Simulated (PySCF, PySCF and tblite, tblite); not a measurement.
# 3-pentyn-1-ol (C₅H₈O): conformers and averaged spectra

Which conformers does 3-pentyn-1-ol (C₅H₈O) (`CC#CCCO`) populate, and what do their averaged NMR parameters look like?

Programs: PySCF 2.14.0 with density-fitted response routines of our own, and tblite 0.8.0. All values are computed, except where a source is named. Atoms count from 0 throughout.

## 1. The molecule as given

14 atoms, charge 0, multiplicity 1; geometry from: MMFF94s geometry.

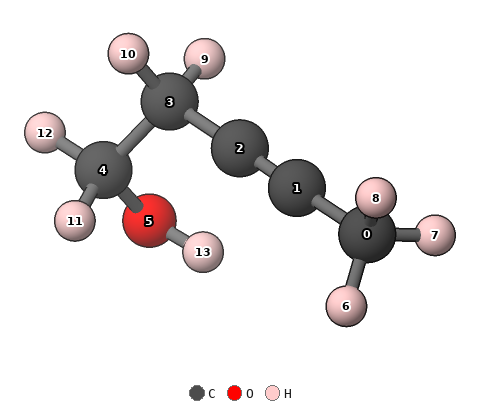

The starting geometry (carbon dark grey, oxygen red, hydrogen pink), atoms numbered.

## 2. GFN2-xTB relaxation, conformer 1

The job: settings as JSON, then the geometry in Å.

```
{"job": {"xc": "GFN2-xTB", "basis": "xTB", "kind": "relax"}, "charge": 0, "multiplicity": 1}
C      2.687800    -0.070600    -0.675200
C      1.414000    -0.062100     0.060000
C      0.395800    -0.069600     0.687300
C     -0.879400    -0.055700     1.430800
C     -2.084800    -0.211400     0.520200
O     -2.308100     0.978800    -0.245400
H      2.535100    -0.461200    -1.687400
H      3.086100     0.951300    -0.757700
H      3.432800    -0.689700    -0.169200
H     -0.961100     0.870100     2.010900
H     -0.872900    -0.894200     2.153600
H     -1.970000    -1.050600    -0.181500
H     -2.991600    -0.383900     1.116200
H     -1.484100     1.148300    -0.751600
```

Command:

```console
OMP_NUM_THREADS=1 python ens_run.py task.json out
```

This one command runs the whole study; its stages follow in the order run.

Standard output:

```text
step      E/eV     max force
  0    -510.96754    1.088
  1    -510.97127    2.715
  2    -511.00497    0.455
  3    -511.01193    0.234
  4    -511.01709    0.172
  5    -511.02290    0.135
  6    -511.02456    0.102
  7    -511.02663    0.135
  8    -511.02755    0.108
  9    -511.02808    0.052
 10    -511.02838    0.046
 11    -511.02866    0.042
 12    -511.02887    0.041
 13    -511.02903    0.032
 14    -511.02903    0.032
 15    -511.02911    0.033
 16    -511.02916    0.165
 17    -511.02931    0.048
 18    -511.02937    0.037
 19    -511.02961    0.026
 20    -511.02980    0.035
 21    -511.02998    0.044
 22    -511.03022    0.044
 23    -511.03053    0.042
 24    -511.03085    0.043
 25    -511.03116    0.041
 26    -511.03148    0.044
 27    -511.03185    0.052
 28    -511.03227    0.050
 29    -511.03268    0.066
 30    -511.03305    0.060
 31    -511.03334    0.043
 32    -511.03355    0.035
 33    -511.03373    0.034
 34    -511.03394    0.046
 35    -511.03420    0.049
 36    -511.03451    0.041
 37    -511.03480    0.039
 38    -511.03502    0.040
 39    -511.03519    0.033
 40    -511.03531    0.027
 41    -511.03540    0.022
 42    -511.03548    0.022
 43    -511.03556    0.025
 44    -511.03565    0.025
 45    -511.03574    0.023
 46    -511.03582    0.024
 47    -511.03589    0.020
 48    -511.03596    0.022
 49    -511.03603    0.019
 50    -511.03607    0.014
 51    -511.03610    0.013
 52    -511.03613    0.011
 53    -511.03615    0.012
 54    -511.03618    0.012
 55    -511.03620    0.011
 56    -511.03622    0.013
 57    -511.03625    0.012
 58    -511.03628    0.014
 59    -511.03631    0.009
 60    -511.03632    0.008
 61    -511.03633    0.007
 62    -511.03634    0.006
 63    -511.03635    0.007
 64    -511.03636    0.010
 65    -511.03637    0.012
 66    -511.03639    0.013
 67    -511.03641    0.012
 68    -511.03644    0.011
 69    -511.03646    0.009
 70    -511.03647    0.009
 71    -511.03648    0.009
 72    -511.03649    0.008
 73    -511.03650    0.006
 74    -511.03651    0.006
 75    -511.03651    0.006
 76    -511.03652    0.007
 77    -511.03653    0.008
 78    -511.03654    0.006
 79    -511.03655    0.004
```

The energy fell by 0.069 eV, and the atoms moved 0.12 Å (root mean square).

GFN2-xTB relaxation, conformer 2:

The job: settings as JSON, then the geometry in Å.

```
{"job": {"xc": "GFN2-xTB", "basis": "xTB", "kind": "relax"}, "charge": 0, "multiplicity": 1}
C      3.013000     0.033800    -0.487100
C      1.568600     0.252700    -0.274800
C      0.407900     0.419500    -0.082200
C     -1.037500     0.648700     0.125400
C     -1.817200    -0.671000     0.104000
O     -3.203000    -0.436900     0.351400
H      3.219100    -1.018600    -0.666500
H      3.357700     0.607700    -1.351400
H      3.589400     0.356800     0.384600
H     -1.442300     1.324800    -0.618000
H     -1.201400     1.134000     1.097400
H     -1.736700    -1.145700    -0.885900
H     -1.447000    -1.379800     0.850900
H     -3.271200    -0.126300     1.269900
```

Standard output:

```text
step      E/eV     max force
  0    -510.92898    2.087
  1    -510.85248    4.941
  2    -510.96691    0.304
  3    -510.97233    0.230
  4    -510.98518    0.544
  5    -510.99096    0.370
  6    -510.99382    0.109
  7    -510.99520    0.120
  8    -510.99616    0.141
  9    -510.99677    0.082
 10    -510.99730    0.054
 11    -510.99778    0.086
 12    -510.99814    0.094
 13    -510.99837    0.056
 14    -510.99855    0.034
 15    -510.99855    0.034
 16    -510.99862    0.066
 17    -510.99877    0.044
 18    -510.99884    0.022
 19    -510.99894    0.043
 20    -510.99907    0.055
 21    -510.99919    0.041
 22    -510.99930    0.028
 23    -510.99943    0.037
 24    -510.99956    0.047
 25    -510.99968    0.037
 26    -510.99976    0.025
 27    -510.99982    0.019
 28    -510.99987    0.031
 29    -510.99994    0.031
 30    -511.00000    0.021
 31    -511.00005    0.015
 32    -511.00008    0.016
 33    -511.00010    0.017
 34    -511.00013    0.014
 35    -511.00016    0.015
 36    -511.00020    0.016
 37    -511.00023    0.015
 38    -511.00026    0.016
 39    -511.00030    0.018
 40    -511.00035    0.025
 41    -511.00040    0.017
 42    -511.00043    0.013
 43    -511.00045    0.011
 44    -511.00047    0.017
 45    -511.00049    0.017
 46    -511.00051    0.013
 47    -511.00052    0.013
 48    -511.00055    0.020
 49    -511.00057    0.024
 50    -511.00060    0.018
 51    -511.00062    0.016
 52    -511.00065    0.016
 53    -511.00068    0.023
 54    -511.00070    0.022
 55    -511.00072    0.010
 56    -511.00073    0.011
 57    -511.00074    0.010
 58    -511.00075    0.014
 59    -511.00075    0.009
 60    -511.00076    0.005
 61    -511.00076    0.006
 62    -511.00077    0.010
 63    -511.00077    0.009
 64    -511.00077    0.004
 65    -511.00077    0.003
```

Gain 0.072 eV; displacement 0.06 Å root mean square.

**GFN2-xTB relaxation, conformer 3**

The job: settings as JSON, then the geometry in Å.

```
{"job": {"xc": "GFN2-xTB", "basis": "xTB", "kind": "relax"}, "charge": 0, "multiplicity": 1}
C      2.851400     0.522400    -0.310800
C      1.470500     0.231300     0.106500
C      0.359600    -0.021400     0.462400
C     -1.027400    -0.308700     0.874100
C     -1.920500    -0.698400    -0.291000
O     -2.178700     0.408300    -1.164800
H      2.920400     1.555600    -0.682500
H      3.549800     0.414600     0.526600
H      3.160700    -0.151600    -1.112200
H     -1.445100     0.558300     1.399500
H     -1.012700    -1.145600     1.598900
H     -1.475400    -1.500100    -0.895100
H     -2.892400    -1.050500     0.079900
H     -2.361100     1.185400    -0.613700
```

Standard output:

```text
step      E/eV     max force
  0    -510.90385    1.346
  1    -510.89076    3.242
  2    -510.93992    0.276
  3    -510.94514    0.219
  4    -510.95340    0.232
  5    -510.95619    0.127
  6    -510.95893    0.126
  7    -510.96091    0.116
  8    -510.96208    0.076
  9    -510.96267    0.052
 10    -510.96308    0.052
 11    -510.96339    0.057
 12    -510.96366    0.048
 13    -510.96393    0.041
 14    -510.96423    0.043
 15    -510.96457    0.054
 16    -510.96497    0.056
 17    -510.96537    0.044
 18    -510.96570    0.042
 19    -510.96591    0.030
 20    -510.96591    0.030
 21    -510.96598    0.052
 22    -510.96610    0.044
 23    -510.96616    0.024
 24    -510.96623    0.030
 25    -510.96633    0.044
 26    -510.96639    0.032
 27    -510.96644    0.021
 28    -510.96647    0.021
 29    -510.96651    0.029
 30    -510.96656    0.030
 31    -510.96659    0.019
 32    -510.96663    0.020
 33    -510.96668    0.034
 34    -510.96675    0.037
 35    -510.96681    0.028
 36    -510.96687    0.020
 37    -510.96691    0.021
 38    -510.96697    0.033
 39    -510.96704    0.036
 40    -510.96709    0.025
 41    -510.96713    0.015
 42    -510.96716    0.025
 43    -510.96721    0.031
 44    -510.96727    0.030
 45    -510.96732    0.018
 46    -510.96735    0.015
 47    -510.96738    0.015
 48    -510.96741    0.022
 49    -510.96745    0.021
 50    -510.96749    0.017
 51    -510.96753    0.022
 52    -510.96758    0.028
 53    -510.96762    0.025
 54    -510.96765    0.014
 55    -510.96767    0.010
 56    -510.96769    0.016
 57    -510.96771    0.018
 58    -510.96775    0.015
 59    -510.96778    0.014
 60    -510.96780    0.010
 61    -510.96781    0.011
 62    -510.96783    0.010
 63    -510.96785    0.011
 64    -510.96787    0.010
 65    -510.96788    0.009
 66    -510.96789    0.010
 67    -510.96791    0.009
 68    -510.96792    0.011
 69    -510.96794    0.009
 70    -510.96794    0.007
 71    -510.96795    0.005
 72    -510.96795    0.008
 73    -510.96796    0.008
 74    -510.96796    0.007
 75    -510.96797    0.007
 76    -510.96797    0.010
 77    -510.96798    0.015
 78    -510.96800    0.016
 79    -510.96801    0.010
 80    -510.96802    0.006
 81    -510.96802    0.008
 82    -510.96803    0.010
 83    -510.96803    0.009
 84    -510.96804    0.007
 85    -510.96804    0.015
 86    -510.96805    0.012
 87    -510.96805    0.008
 88    -510.96806    0.009
 89    -510.96806    0.004
 90    -510.96806    0.004
 91    -510.96806    0.010
 92    -510.96807    0.010
 93    -510.96807    0.005
 94    -510.96807    0.001
```

Relaxing gained 0.064 eV and moved the atoms by 0.08 Å on average (rms).

## 3. GFN2-xTB relaxation, conformer 4

The job: settings as JSON, then the geometry in Å.

```
{"job": {"xc": "GFN2-xTB", "basis": "xTB", "kind": "relax"}, "charge": 0, "multiplicity": 1}
C     -3.011500    -0.487200     0.055800
C     -1.638300    -0.017100    -0.016300
C     -0.486900     0.357700    -0.056700
C      0.892600     0.841900    -0.136500
C      1.856300    -0.177200     0.491100
O      3.184800     0.319500     0.395200
H     -3.651000     0.251300     0.564500
H     -3.418600    -0.634100    -0.943900
H     -3.084800    -1.434600     0.601300
H      0.988000     1.794100     0.395300
H      1.174500     1.025400    -1.171000
H      1.617700    -0.355400     1.540500
H      1.804600    -1.131500    -0.036800
H      3.772000    -0.353200     0.794900
```

Standard output:

```text
step      E/eV     max force
  0    -510.90562    1.138
  1    -510.89833    2.722
  2    -510.92670    0.476
  3    -510.93178    0.227
  4    -510.93619    0.214
  5    -510.94493    0.254
  6    -510.94683    0.151
  7    -510.94923    0.093
  8    -510.95018    0.094
  9    -510.95092    0.059
 10    -510.95133    0.041
 11    -510.95160    0.042
 12    -510.95177    0.044
 13    -510.95190    0.029
 14    -510.95190    0.029
 15    -510.95194    0.026
 16    -510.95195    0.119
 17    -510.95202    0.034
 18    -510.95204    0.024
 19    -510.95210    0.009
 20    -510.95212    0.012
 21    -510.95213    0.010
 22    -510.95214    0.007
 23    -510.95215    0.005
 24    -510.95216    0.005
 25    -510.95216    0.006
 26    -510.95216    0.004
 27    -510.95217    0.004
 28    -510.95217    0.005
 29    -510.95217    0.005
 30    -510.95217    0.004
```

The energy fell by 0.047 eV, and the atoms moved 0.03 Å (root mean square).

GFN2-xTB relaxation, conformer 5:

The job: settings as JSON, then the geometry in Å.

```
{"job": {"xc": "GFN2-xTB", "basis": "xTB", "kind": "relax"}, "charge": 0, "multiplicity": 1}
C     -2.745200     0.951400    -0.274700
C     -1.526800     0.200200    -0.067000
C     -0.498700    -0.428900     0.117100
C      0.731300    -1.185700     0.314400
C      1.915100    -0.284500     0.646900
O      2.384000     0.352200    -0.547900
H     -2.551700     2.032800    -0.283500
H     -3.204500     0.693800    -1.227700
H     -3.476000     0.746200     0.518700
H      0.940600    -1.791000    -0.566800
H      0.575300    -1.885900     1.157900
H      1.645800     0.484200     1.373200
H      2.736900    -0.876800     1.052000
H      3.073200     0.991600    -0.276500
```

Standard output:

```text
step      E/eV     max force
  0    -510.83556    2.147
  1    -510.76013    5.878
  2    -510.87960    0.379
  3    -510.88348    0.170
  4    -510.88864    0.218
  5    -510.89406    0.329
  6    -510.89646    0.201
  7    -510.89800    0.073
  8    -510.89887    0.088
  9    -510.89947    0.079
 10    -510.89987    0.051
 11    -510.90017    0.052
 12    -510.90044    0.051
 13    -510.90072    0.053
 14    -510.90101    0.045
 15    -510.90124    0.035
 16    -510.90124    0.035
 17    -510.90132    0.044
 18    -510.90135    0.122
 19    -510.90146    0.022
 20    -510.90149    0.021
 21    -510.90157    0.025
 22    -510.90160    0.017
 23    -510.90164    0.021
 24    -510.90169    0.026
 25    -510.90175    0.022
 26    -510.90181    0.020
 27    -510.90187    0.025
 28    -510.90194    0.028
 29    -510.90200    0.027
 30    -510.90206    0.022
 31    -510.90211    0.018
 32    -510.90216    0.028
 33    -510.90223    0.033
 34    -510.90230    0.026
 35    -510.90235    0.019
 36    -510.90239    0.022
 37    -510.90244    0.024
 38    -510.90249    0.022
 39    -510.90255    0.019
 40    -510.90261    0.022
 41    -510.90267    0.024
 42    -510.90273    0.019
 43    -510.90279    0.019
 44    -510.90283    0.015
 45    -510.90285    0.010
 46    -510.90286    0.009
 47    -510.90287    0.009
 48    -510.90289    0.011
 49    -510.90290    0.012
 50    -510.90292    0.009
 51    -510.90293    0.007
 52    -510.90293    0.008
 53    -510.90294    0.009
 54    -510.90296    0.010
 55    -510.90297    0.011
 56    -510.90298    0.009
 57    -510.90299    0.008
 58    -510.90300    0.011
 59    -510.90301    0.010
 60    -510.90302    0.006
 61    -510.90303    0.006
 62    -510.90303    0.009
 63    -510.90304    0.012
 64    -510.90305    0.009
 65    -510.90306    0.007
 66    -510.90306    0.008
 67    -510.90307    0.009
 68    -510.90307    0.010
 69    -510.90308    0.006
 70    -510.90308    0.004
```

Gain 0.068 eV; displacement 0.06 Å root mean square.

## 4. DFT optimisation, start 1: PBE0-D3(BJ)/def2-SVP

The job: settings as JSON, then the geometry in Å.

```
{"job": {"kind": "geom", "xc": "PBE0", "basis": "def2-SVP", "d3": "d3bj", "grid": 1, "maxiter": 40}, "charge": 0, "multiplicity": 1}
C      2.607079    -0.030166    -0.688709
C      1.380603    -0.054091     0.079332
C      0.386244    -0.085098     0.748369
C     -0.870142    -0.096801     1.475372
C     -2.052591    -0.187105     0.498439
O     -2.136480     0.932127    -0.347773
H      2.428174    -0.421766    -1.690129
H      2.978820     0.991293    -0.769295
H      3.364268    -0.643711    -0.201208
H     -0.956159     0.822238     2.062181
H     -0.895589    -0.951676     2.155648
H     -1.965110    -1.110443    -0.094505
H     -2.994173    -0.214739     1.052026
H     -1.275622     1.049465    -0.768652
```

Standard output:

```text
step   0  E = -269.99215242  max force = 0.020834
step   1  E = -269.99383310  max force = 0.003340
step   2  E = -269.99388014  max force = 0.000614
step   3  E = -269.99388543  max force = 0.000307
optimisation converged
```

Run time: 30 s. Hardware: 1 thread of Intel Xeon, shared host; peak memory 0.52 GiB.

Relaxing gained 0.047 eV and moved the atoms by 0.07 Å on average (rms).

## 5. DFT optimisation, start 2: PBE0-D3(BJ)/def2-SVP

The job: settings as JSON, then the geometry in Å.

```
{"job": {"kind": "geom", "xc": "PBE0", "basis": "def2-SVP", "d3": "d3bj", "grid": 1, "maxiter": 40}, "charge": 0, "multiplicity": 1}
C      2.971112     0.026580    -0.493109
C      1.560111     0.252618    -0.264029
C      0.393292     0.451267    -0.077264
C     -1.022094     0.660897     0.157493
C     -1.787083    -0.670343     0.120814
O     -3.170452    -0.504037     0.317155
H      3.152817    -1.032822    -0.672768
H      3.304963     0.593999    -1.361480
H      3.546749     0.341008     0.377244
H     -1.427261     1.329580    -0.607437
H     -1.158805     1.136147     1.135723
H     -1.682443    -1.131425    -0.864017
H     -1.365228    -1.356214     0.870417
H     -3.316357    -0.097728     1.179006
```

Standard output:

```text
step   0  E = -269.98949520  max force = 0.022621
step   1  E = -269.99112927  max force = 0.002740
step   2  E = -269.99115861  max force = 0.000916
step   3  E = -269.99116203  max force = 0.000173
optimisation converged
```

Run time: 25 s. Hardware: 1 thread of Intel Xeon, shared host; peak memory 0.52 GiB.

The energy fell by 0.045 eV, and the atoms moved 0.04 Å (root mean square).

## 6. DFT optimisation, start 3: PBE0-D3(BJ)/def2-SVP

The job: settings as JSON, then the geometry in Å.

```
{"job": {"kind": "geom", "xc": "PBE0", "basis": "def2-SVP", "d3": "d3bj", "grid": 1, "maxiter": 40}, "charge": 0, "multiplicity": 1}
C      2.794940     0.537419    -0.323344
C      1.452205     0.227951     0.118041
C      0.347597    -0.035050     0.499916
C     -1.008153    -0.343031     0.915870
C     -1.908310    -0.668267    -0.285090
O     -2.028306     0.393139    -1.198359
H      2.839470     1.561464    -0.693480
H      3.495797     0.429123     0.504403
H      3.087218    -0.140154    -1.125155
H     -1.421982     0.513338     1.461028
H     -0.996350    -1.203682     1.590541
H     -1.485039    -1.497590    -0.856716
H     -2.901528    -0.968159     0.086843
H     -2.268239     1.193026    -0.716664
```

Standard output:

```text
step   0  E = -269.98784891  max force = 0.022066
step   1  E = -269.98955931  max force = 0.003740
step   2  E = -269.98963472  max force = 0.000680
step   3  E = -269.98964863  max force = 0.000579
step   4  E = -269.98965741  max force = 0.000540
step   5  E = -269.98966011  max force = 0.000244
optimisation converged
```

Wall time 37 s (1 thread of Intel Xeon, shared host); peak memory 0.52 GiB.

Gain 0.049 eV; displacement 0.10 Å root mean square.

## 7. DFT optimisation, start 4: PBE0-D3(BJ)/def2-SVP

The job: settings as JSON, then the geometry in Å.

```
{"job": {"kind": "geom", "xc": "PBE0", "basis": "def2-SVP", "d3": "d3bj", "grid": 1, "maxiter": 40}, "charge": 0, "multiplicity": 1}
C     -2.992791    -0.478721     0.055784
C     -1.620222    -0.022492    -0.005268
C     -0.488893     0.368375    -0.062635
C      0.884052     0.828292    -0.125334
C      1.843363    -0.191327     0.492010
O      3.153164     0.326060     0.389685
H     -3.609556     0.260197     0.566996
H     -3.382282    -0.628163    -0.951055
H     -3.048792    -1.421612     0.599387
H      0.983472     1.775239     0.411564
H      1.172054     0.996562    -1.166259
H      1.573123    -0.362125     1.544548
H      1.759423    -1.148494    -0.043638
H      3.779433    -0.402617     0.344095
```

Standard output:

```text
step   0  E = -269.98864851  max force = 0.021848
step   1  E = -269.97105410  max force = 0.138296
step   2  E = -269.98726192  max force = 0.048609
step   3  E = -269.99033031  max force = 0.008290
step   4  E = -269.99051750  max force = 0.002112
step   5  E = -269.99062274  max force = 0.002654
step   6  E = -269.99074933  max force = 0.004839
step   7  E = -269.99084927  max force = 0.003476
step   8  E = -269.99088307  max force = 0.000756
step   9  E = -269.99088650  max force = 0.000176
optimisation converged
```

Run time: 65 s. Hardware: 1 thread of Intel Xeon, shared host; peak memory 0.52 GiB.

Gain 0.061 eV; displacement 0.11 Å root mean square.

## 8. DFT optimisation, start 5: PBE0-D3(BJ)/def2-SVP

The job: settings as JSON, then the geometry in Å.

```
{"job": {"kind": "geom", "xc": "PBE0", "basis": "def2-SVP", "d3": "d3bj", "grid": 1, "maxiter": 40}, "charge": 0, "multiplicity": 1}
C     -2.702215     0.960622    -0.275733
C     -1.492153     0.194605    -0.063999
C     -0.500898    -0.456372     0.106263
C      0.720656    -1.205428     0.332227
C      1.898211    -0.278182     0.648313
O      2.295058     0.365902    -0.542377
H     -2.471970     2.025835    -0.280341
H     -3.151162     0.693801    -1.232268
H     -3.418606     0.757845     0.520542
H      0.965947    -1.778355    -0.565367
H      0.573439    -1.896538     1.166872
H      1.595549     0.456300     1.408107
H      2.731246    -0.874723     1.053142
H      3.197718     0.684258    -0.448061
```

Standard output:

```text
step   0  E = -269.98592319  max force = 0.019763
step   1  E = -269.98147879  max force = 0.090436
step   2  E = -269.98738266  max force = 0.026538
step   3  E = -269.98829049  max force = 0.003041
step   4  E = -269.98845141  max force = 0.002938
step   5  E = -269.98893805  max force = 0.003279
step   6  E = -269.98898643  max force = 0.000776
step   7  E = -269.98900850  max force = 0.000610
step   8  E = -269.98902301  max force = 0.000548
step   9  E = -269.98903010  max force = 0.000574
step  10  E = -269.98903214  max force = 0.000276
optimisation converged
```

Wall time 72 s (1 thread of Intel Xeon, shared host); peak memory 0.52 GiB.

Relaxing gained 0.085 eV and moved the atoms by 0.16 Å on average (rms).

[end of part 1 of 4]
